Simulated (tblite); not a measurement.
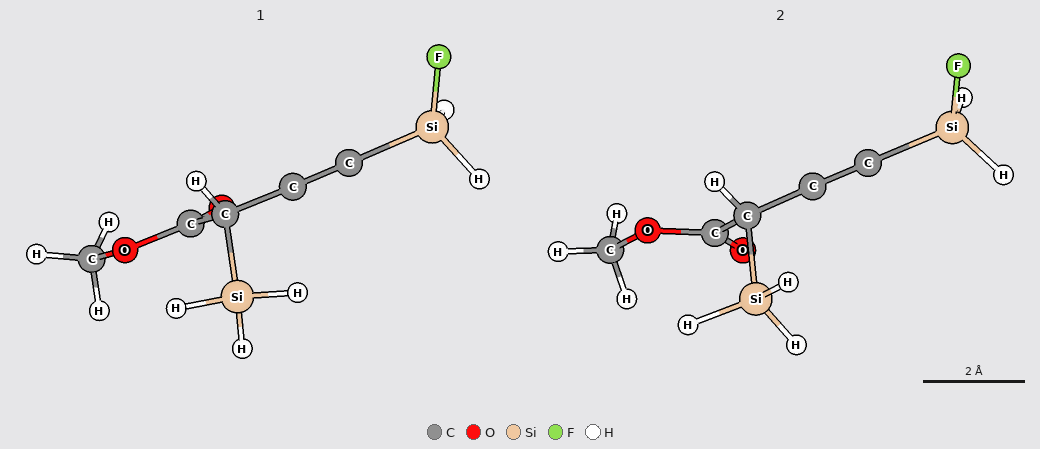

Two geometries of C$_{5}$H$_{9}$FO$_{2}$Si$_{2}$, drawn at one scale. One is the start of a relaxation, the other its converged end. The picture is a ball-and-stick view, seen from a free direction.

All numbers below come from GFN2-xTB geometry optimisation, gas phase in tblite. 

> Which one is relaxed?

Structure 2 is the relaxed one. The atom that moves furthest after the best rigid fit is an O atom (0.85 Å). Largest moves by element: O 0.85 Å, H 0.73 Å, C 0.24 Å, F 0.19 Å, Si 0.07 Å. Among the contacts that change: C–O 1.269 → 1.203 Å, C–O 1.413 → 1.347 Å, C–Si 1.874 → 1.933 Å, F–Si 1.665 → 1.614 Å. Bond angles that change, for instance: O–C–C 120.9° → 110.1°, F–Si–H 113.1° → 104.6°, O–C–C 118.5° → 126.3°. Among other motions, groups turn about C–O by about 40°, C–C by about 30°, C–Si by about 25°. After 121 geometry steps the energy has fallen by 17.0 kcal/mol.

Run time: the GFN2-xTB geometry optimisation behind this (19 atoms in its input) took 1.9 s on one thread of Arm Neoverse N1, with a peak memory of 0.18 GiB. The host was shared, so the time is rough.
